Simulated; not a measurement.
**LaP: how the settings move a single-point run**

How sensitive is a single-point run of LaP to its settings? A reference run comes first, then four runs with altered input. The cell is built on a prototype (CsCl type) and needn't be the phase found in nature.

Computed with an electronic-structure code (reference: DFT, HSE06, plane waves, PAW, unless a step's input says otherwise).

4 further runs of the same task are left out: 1 for a known fault of the program, 3 that didn't finish.

## 1. Starting point

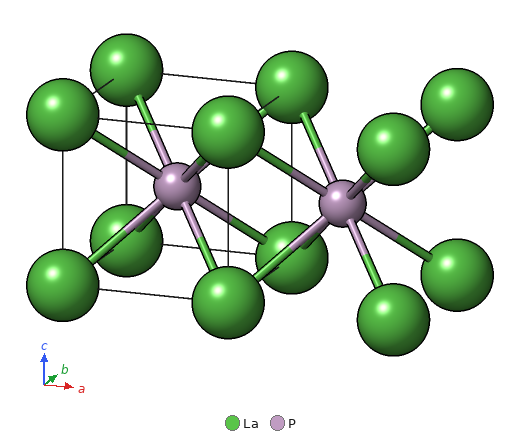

The starting structure, seen slightly off an axis (lanthanum green, phosphorus pink). 2×1×1 cells are drawn. Atoms on the faces are drawn again on the opposite ones.

Coordinates:

```cif
data_structure
_symmetry_space_group_name_H-M 'P 1'
_symmetry_Int_Tables_number 1
_cell_length_a 3.6497
_cell_length_b 3.6497
_cell_length_c 3.6497
_cell_angle_alpha 90.000
_cell_angle_beta 90.000
_cell_angle_gamma 90.000
_cell_volume 48.61
loop_
_atom_site_label
_atom_site_type_symbol
_atom_site_fract_x
_atom_site_fract_y
_atom_site_fract_z
_atom_site_occupancy
La1 La 0.00000 0.00000 0.00000 1
P1 P 0.50000 0.50000 0.50000 1
```

## 2. Reference

input.yaml reads:

```yaml
crystal:
  lattice:
    - [3.6496601442, 0.0, 0.0]
    - [0.0, 3.6496601442, 0.0]
    - [0.0, 0.0, 3.6496601442]
  atoms:
    - { symbol: La, position: [0.0, 0.0, 0.0] }
    - { symbol: P, position: [0.5, 0.5, 0.5] }
kpoints:
  mp_grid: { grid: [4, 4, 4] }
hamiltonian:
  xc: hse06
scf:
  occupations: { method: fermi_dirac, width: 0.02 }
  n_extra_bands: 4
output:
  forces: true
  stress: true
  eigenvalues: true
```

Started as:

```
> dft run input.yaml --threads 4 --pin off --max-ram 3686MiB --backend cpu --events-out ev --progress --plain --runs-dir out
```

The program printed, cut to the lines that bear on the results:

```text
Warning: output.stress: scf.convergence.dr2_threshold = 1e-7 eV (the SCF's general default) is looser than the 2e-10 eV advised for a printed stress (1e-10 eV for each atom of the cell: 2). What an SCF threshold leaves in a stress goes as its square root, and in the free energy as the [...]
Warning: output.stress: scf.exx.energy_threshold = 1e-6 eV is looser than the 2e-8 eV advised for a stress under a hybrid functional (1e-8 eV for each atom of the cell: 2). Every SCF of the exchange loop can meet its threshold on dr2 while the loop round them stops early: no threshold on [...]
Warning: RAYON_NUM_THREADS=4 ignored (pool sized by the plan → 4); use --threads N
scf.n_extra_bands = 4 over 8 filled bands (N_el = 16.0): the run solves 12 bands
[...]
Pseudopotentials: kind: paw
Pseudopotential: La, paw, valence charge 11, recommended cutoff 420 eV (normal), La.paw
Pseudopotential: P, paw, valence charge 5, recommended cutoff 420 eV (normal), P.paw
Functional definition: HSE06
[...]
Crystal: 2 atoms, lattice volume = 48.614 Å³
Basis set: ecut = 420 eV, 949 PW (Γ), exchange–correlation on 50×50×50 points (8 copies of the dense FFT grid, shifted against one another)
Bands: 12, of which v1, the nominal top of the filled ones, is band 8 counted from 1 (7 counted from 0)
Symmetry: 48 space group operations
Space group: Pm-3m (ITA 221), of the structure as read, at distance tolerance 3.6e-5 Å
k-points: 10 of 64
[...]
SCF iter   1: F=—  HF=-7008.184114 eV  |F-HF|=—  |Δ(HF+E_count)|=         —  Δρ=4.02e-3  dr2=1.39e-2  ethr=1.77e-3  ⟨swp⟩=5.5  Hψ=608  notcnv=0
[...]
Frozen-core exchange: fock
[...]
SCF 2 stopped early in 5 iterations: F = -7013.291601 eV  dr2 = 3.98e-7
hybrid outer 1: dexx = +1.683e-2 eV, tail = 2.98e-5 eV
[...]
Frozen-core exchange: fock
[...]
SCF iter   6: F=-7013.291163 eV  HF=-7013.291163 eV  |F-HF|=2.57e-9  |Δ(HF+E_count)|=   3.44e-9  Δρ=1.57e-6  dr2=2.84e-9  ethr=1.25e-10  ⟨swp⟩=4.6  Hψ=316  notcnv=0  defer=13
[...]
hybrid outer 2: dexx = +1.094e-6 eV, tail = 1.63e-8 eV, Δε = 4.75e-3 eV (about 1.21e-4 eV left of the loop's levels)
hybrid SCF converged: 2 outer / 11 inner (+12 warm-up), last move |dexx| = 1.09e-6 eV, tail = 1.63e-8 eV
Stability not checked: this state was not tested for a lower state beside it, because the functional holds exact exchange (a hybrid, or Hartree-Fock), whose exchange loop this test does not read (fock_operator; see scf.lower_state_search)
Free energy (F): -7013.291163 eV
Frozen-core exchange: fock
[...]
E sigma→0 (E₀):  -7013.289970 eV
Entropy (-TS):   -0.002387 eV (-1.194 meV/atom)
Fermi energy:    11.063796 eV
[...]
--- Forces (eV/Å), atoms counted from 1 ---
  atom   1  La     0.00000000    -0.00000000    -0.00000000
  atom   2  P      0.00000000    -0.00000000    -0.00000000
[...]
--- Stress (GPa, compression-positive) ---
       -1.454448      -0.000000       0.000000
       -0.000000      -1.454448       0.000000
        0.000000       0.000000      -1.454448
  P = ⅓ Tr σ = -1.4544 GPa (-14.544 kbar)
--- Band table (eV; the first three rows and the last of 10) ---
  k-point 0: bands = ["-24.2322", "-6.3638", "-6.3638", "-6.3638", "-0.3123", "10.5199", "10.5199", "11.3197", "11.3197", "11.3197", "15.3883", "15.3883"]
[...]
```

Wall time 7.2 s (4 threads of Arm Neoverse V1, shared host); peak memory 0.72 GiB.

## 3. Changing settings: mp_grid.grid [6, 6, 6], xc pbesol

Edit input.yaml of step 2 so:

```diff
@@ -9,5 +9,5 @@
 kpoints:
-  mp_grid: { grid: [4, 4, 4] }
+  mp_grid: { grid: [6, 6, 6] }
 hamiltonian:
-  xc: hse06
+  xc: pbesol
 scf:
```

Started as:

```
> dft run input.yaml --threads 4 --pin off --max-ram 3686MiB --backend cpu --events-out ev --progress --plain --runs-dir out
```

The program printed, cut to the lines that bear on the results:

```text
Warning: RAYON_NUM_THREADS=4 ignored (pool sized by the plan → 4); use --threads N
scf.n_extra_bands = 4 over 8 filled bands (N_el = 16.0): the run solves 12 bands
[...]
[... 3 set-up lines as earlier in the session ...]
Functional definition: PBEsol
[...]
Crystal: 2 atoms, lattice volume = 48.614 Å³
Basis set: ecut = 420 eV, 949 PW (Γ), exchange–correlation on 50×50×50 points (8 copies of the dense FFT grid, shifted against one another)
Bands: 12, of which v1, the nominal top of the filled ones, is band 8 counted from 1 (7 counted from 0)
[... 2 set-up lines as earlier in the session ...]
k-points: 20 of 216
[...]
SCF iter   1: F=—  HF=-6903.750495 eV  |F-HF|=—  |Δ(HF+E_count)|=         —  Δρ=4.40e-3  dr2=6.09e-3  ethr=1.77e-3  ⟨swp⟩=5.1  Hψ=1300  notcnv=0
[...]
SCF iter   6: F=-6903.750066 eV  HF=-6903.750066 eV  |F-HF|=1.78e-8  |Δ(HF+E_count)|=   7.19e-8  Δρ=7.00e-6  dr2=2.65e-8  ethr=6.25e-10  ⟨swp⟩=6.2  Hψ=1233  notcnv=0
[...]
SCF converged after 6 iterations
Free energy (F): -6903.750066 eV
[...]
E sigma→0 (E₀):  -6903.748572 eV
Entropy (-TS):   -0.002989 eV (-1.494 meV/atom)
Fermi energy:    11.027319 eV
[...]
--- Forces (eV/Å), atoms counted from 1 ---
  atom   1  La     0.00000000    -0.00000000    -0.00000000
  atom   2  P      0.00000000     0.00000000     0.00000000
[...]
--- Stress (GPa, compression-positive) ---
       -3.781634       0.000000       0.000000
        0.000000      -3.781634       0.000000
        0.000000       0.000000      -3.781634
  P = ⅓ Tr σ = -3.7816 GPa (-37.816 kbar)
--- Band table (eV; the first three rows and the last of 20) ---
  k-point 0: bands = ["-21.4051", "-4.6917", "-4.6917", "-4.6917", "1.0444", "10.2874", "10.2874", "11.2893", "11.2893", "11.2893", "13.3557", "13.3557"]
[...]
```

Wall time 0.5 s (4 threads of Arm Neoverse V1, shared host); peak memory 0.31 GiB.

Total energies don't compare across a change of functional; the pressure goes from -1.5 to -3.8 GPa. The k-point mesh changed too. Cost: 6 SCF cycles against 23, 0.5 s against 7.2 s.

## 4. Changed: ecutfock_ratio 2

Edit input.yaml of step 2 so:

```diff
@@ -15,2 +15,3 @@
   n_extra_bands: 4
+  exx: { ecutfock_ratio: 2 }
 output:
```

Started as:

```
> dft run input.yaml --threads 4 --pin off --max-ram 3686MiB --backend cpu --events-out ev --progress --plain --runs-dir out
```

The program printed, cut to the lines that bear on the results:

```text
Warning: output.stress: scf.convergence.dr2_threshold = 1e-7 eV (the SCF's general default) is looser than the 2e-10 eV advised for a printed stress (1e-10 eV for each atom of the cell: 2). What an SCF threshold leaves in a stress goes as its square root, and in the free energy as the [...]
Warning: output.stress: scf.exx.energy_threshold = 1e-6 eV is looser than the 2e-8 eV advised for a stress under a hybrid functional (1e-8 eV for each atom of the cell: 2). Every SCF of the exchange loop can meet its threshold on dr2 while the loop round them stops early: no threshold on [...]
settings of this run that can trade accuracy for cost: scf.exx.ecutfock_ratio: 1 (norm-conserving) | under the files' recommended ratio and basis.ecutrho_ratio (paw). Do not mix this run's numbers with those of runs without the same settings; the input reference describes each key
Warning: RAYON_NUM_THREADS=4 ignored (pool sized by the plan → 4); use --threads N
scf.n_extra_bands = 4 over 8 filled bands (N_el = 16.0): the run solves 12 bands
[...]
[... 2 set-up lines as earlier in the session ...]
[...]
hybrid SCF converged: 2 outer / 11 inner (+12 warm-up), last move |dexx| = 1.09e-6 eV, tail = 1.63e-8 eV
Stability not checked: this state was not tested for a lower state beside it, because the functional holds exact exchange (a hybrid, or Hartree-Fock), whose exchange loop this test does not read (fock_operator; see scf.lower_state_search)
Free energy (F): -7013.291163 eV
Frozen-core exchange: fock
[...]
E sigma→0 (E₀):  -7013.289970 eV
Entropy (-TS):   -0.002387 eV (-1.194 meV/atom)
Fermi energy:    11.063796 eV
[...]
--- Forces (eV/Å), atoms counted from 1 ---
  atom   1  La     0.00000000     0.00000000     0.00000000
  atom   2  P      0.00000000    -0.00000000     0.00000000
[...]
--- Stress (GPa, compression-positive) ---
       -1.454449       0.000000       0.000000
        0.000000      -1.454449       0.000000
        0.000000       0.000000      -1.454449
  P = ⅓ Tr σ = -1.4544 GPa (-14.544 kbar)
--- Band table (eV; the first three rows and the last of 10) ---
  k-point 0: bands = ["-24.2322", "-6.3638", "-6.3638", "-6.3638", "-0.3123", "10.5199", "10.5199", "11.3197", "11.3197", "11.3197", "15.3883", "15.3883"]
[...]
settings of this run that can trade accuracy for cost: scf.exx.ecutfock_ratio: 1 (norm-conserving) | under the files' recommended ratio and basis.ecutrho_ratio (paw). Do not mix this run's numbers with those of runs without the same settings; the input reference describes each key
```

It took 7.1 s on 4 threads of Arm Neoverse V1, shared host; peak memory 0.7 GiB.

The run with the changed ecutfock ratio converges; its total energy is not set against the reference here.

## 5. Changing settings: exchange pbe, correlation pbe, coeff 0.35, omega 0.2078

Edit input.yaml of step 2 so:

```diff
@@ -11,3 +11,6 @@
 hamiltonian:
-  xc: hse06
+  xc:
+    exchange: pbe
+    correlation: pbe
+    exx: { coeff: 0.35, omega: 0.2078 }
 scf:
```

Started as:

```
> dft run input.yaml --threads 4 --pin off --max-ram 3686MiB --backend cpu --events-out ev --progress --plain --runs-dir out
```

The program printed, cut to the lines that bear on the results:

```text
Warning: output.stress: scf.convergence.dr2_threshold = 1e-7 eV (the SCF's general default) is looser than the 2e-10 eV advised for a printed stress (1e-10 eV for each atom of the cell: 2). What an SCF threshold leaves in a stress goes as its square root, and in the free energy as the [...]
Warning: output.stress: scf.exx.energy_threshold = 1e-6 eV is looser than the 2e-8 eV advised for a stress under a hybrid functional (1e-8 eV for each atom of the cell: 2). Every SCF of the exchange loop can meet its threshold on dr2 while the loop round them stops early: no threshold on [...]
Warning: RAYON_NUM_THREADS=4 ignored (pool sized by the plan → 4); use --threads N
scf.n_extra_bands = 4 over 8 filled bands (N_el = 16.0): the run solves 12 bands
[...]
[... 3 set-up lines as earlier in the session ...]
Functional definition: unnamed
[...]
Crystal: 2 atoms, lattice volume = 48.614 Å³
Basis set: ecut = 420 eV, 949 PW (Γ), exchange–correlation on 50×50×50 points (8 copies of the dense FFT grid, shifted against one another)
[...]
hybrid outer 3: dexx = +4.674e-9 eV, tail = 5.41e-9 eV, Δε = 1.02e-4 eV (about 3.14e-5 eV left of the loop's levels), ΔF = 2.30e-31 eV/Å (tail inf)
hybrid SCF converged: 3 outer / 11 inner (+12 warm-up), last move |dexx| = 4.67e-9 eV, tail = 5.41e-9 eV
Stability not checked: this state was not tested for a lower state beside it, because the functional holds exact exchange (a hybrid, or Hartree-Fock), whose exchange loop this test does not read (fock_operator; see scf.lower_state_search)
Free energy (F): -7015.384397 eV
Frozen-core exchange: fock
[...]
E sigma→0 (E₀):  -7015.383183 eV
Entropy (-TS):   -0.002429 eV (-1.214 meV/atom)
Fermi energy:    11.138827 eV
[...]
--- Forces (eV/Å), atoms counted from 1 ---
  atom   1  La    -0.00000000    -0.00000000     0.00000000
  atom   2  P      0.00000000     0.00000000     0.00000000
[...]
--- Stress (GPa, compression-positive) ---
       -1.678534       0.000000       0.000000
        0.000000      -1.678534       0.000000
        0.000000       0.000000      -1.678534
  P = ⅓ Tr σ = -1.6785 GPa (-16.785 kbar)
--- Band table (eV; the first three rows and the last of 10) ---
  k-point 0: bands = ["-25.3433", "-7.0181", "-7.0181", "-7.0181", "-0.9059", "10.5506", "10.5506", "11.2550", "11.2550", "11.2550", "16.2191", "16.2191"]
[...]
```

Run time: 7.8 s. Hardware: 4 threads of Arm Neoverse V1, shared host; peak memory 0.72 GiB.

Total energies don't compare across a change of functional; pressure, gap, moments and forces, where computed, barely move.

## 6. Changed: exchange pbe, correlation pbe, coeff 0.4, omega 0.5

Edit input.yaml of step 2 so:

```diff
@@ -11,3 +11,3 @@
 hamiltonian:
-  xc: hse06
+  xc: { exchange: pbe, correlation: pbe, exx: { coeff: 0.4, omega: 0.5 } }
 scf:
```

Started as:

```
> dft run input.yaml --threads 4 --pin off --max-ram 3686MiB --backend cpu --events-out ev --progress --plain --runs-dir out
```

The program printed, cut to the lines that bear on the results:

```text
Warning: output.stress: scf.convergence.dr2_threshold = 1e-7 eV (the SCF's general default) is looser than the 2e-10 eV advised for a printed stress (1e-10 eV for each atom of the cell: 2). What an SCF threshold leaves in a stress goes as its square root, and in the free energy as the [...]
Warning: output.stress: scf.exx.energy_threshold = 1e-6 eV is looser than the 2e-8 eV advised for a stress under a hybrid functional (1e-8 eV for each atom of the cell: 2). Every SCF of the exchange loop can meet its threshold on dr2 while the loop round them stops early: no threshold on [...]
Warning: RAYON_NUM_THREADS=4 ignored (pool sized by the plan → 4); use --threads N
scf.n_extra_bands = 4 over 8 filled bands (N_el = 16.0): the run solves 12 bands
[...]
[... 4 set-up lines as earlier in the session ...]
[...]
Crystal: 2 atoms, lattice volume = 48.614 Å³
Basis set: ecut = 420 eV, 949 PW (Γ), exchange–correlation on 50×50×50 points (8 copies of the dense FFT grid, shifted against one another)
[...]
SCF iter   4: F=-7016.179383 eV  HF=-7016.179383 eV  |F-HF|=3.28e-9  |Δ(HF+E_count)|=   2.50e-7  Δρ=2.41e-6  dr2=5.12e-9  ethr=1.75e-10  ⟨swp⟩=5.7  Hψ=441  notcnv=0  defer=11
[...]
hybrid outer 2: dexx = +1.921e-6 eV, tail = 3.30e-8 eV, Δε = 4.93e-3 eV (about 1.24e-4 eV left of the loop's levels)
hybrid SCF converged: 2 outer / 11 inner (+12 warm-up), last move |dexx| = 1.92e-6 eV, tail = 3.30e-8 eV
Stability not checked: this state was not tested for a lower state beside it, because the functional holds exact exchange (a hybrid, or Hartree-Fock), whose exchange loop this test does not read (fock_operator; see scf.lower_state_search)
Free energy (F): -7016.179383 eV
Frozen-core exchange: fock
[...]
E sigma→0 (E₀):  -7016.178189 eV
Entropy (-TS):   -0.002388 eV (-1.194 meV/atom)
Fermi energy:    11.022169 eV
[...]
--- Forces (eV/Å), atoms counted from 1 ---
  atom   1  La     0.00000000     0.00000000     0.00000000
  atom   2  P      0.00000000    -0.00000000    -0.00000000
[...]
--- Stress (GPa, compression-positive) ---
       -1.132765      -0.000000       0.000000
        0.000000      -1.132765       0.000000
        0.000000       0.000000      -1.132765
  P = ⅓ Tr σ = -1.1328 GPa (-11.328 kbar)
--- Band table (eV; the first three rows and the last of 10) ---
  k-point 0: bands = ["-24.7820", "-6.4539", "-6.4539", "-6.4539", "-0.2552", "10.5311", "10.5311", "11.4329", "11.4329", "11.4329", "15.9410", "15.9410"]
[...]
```

It took 7.5 s on 4 threads of Arm Neoverse V1, shared host; peak memory 0.73 GiB.

Total energies don't compare across a change of functional; the pressure goes from -1.5 to -1.1 GPa.

## 7. All runs together

```
                                                       run     ending   energy change  pressure (GPa)  gap (eV)  force (eV/Å)  cycles   time
                                                 reference  converged               -            -1.5      0.00          0.00      23  7.2 s
                      1: mp_grid.grid [6, 6, 6], xc pbesol  converged  not comparable            -3.8      0.00          0.00       6  0.5 s
                                       2: ecutfock_ratio 2  converged               -            -1.5      0.00          0.00      23  7.1 s
3: exchange pbe, correlation pbe, coeff 0.35, omega 0.2078  converged  not comparable            -1.7      0.00          0.00      23  7.8 s
    4: exchange pbe, correlation pbe, coeff 0.4, omega 0.5  converged  not comparable            -1.1      0.00          0.00      23  7.5 s
```

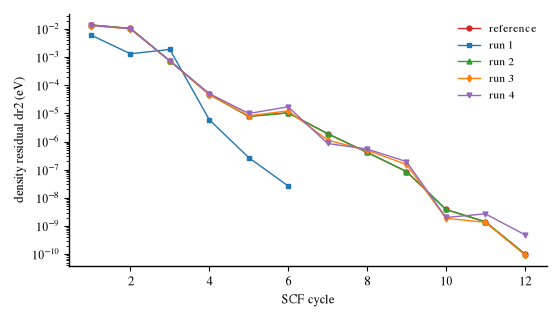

Residual by cycle in the longest SCF loop of each run; runs are numbered as in the table.

What this shows: Of the variants the dearest is «exchange pbe, correlation pbe, coeff 0.35, omega 0.2078» (7.8 s), the cheapest «mp_grid.grid [6, 6, 6], xc pbesol» (0.5 s), on a shared host.
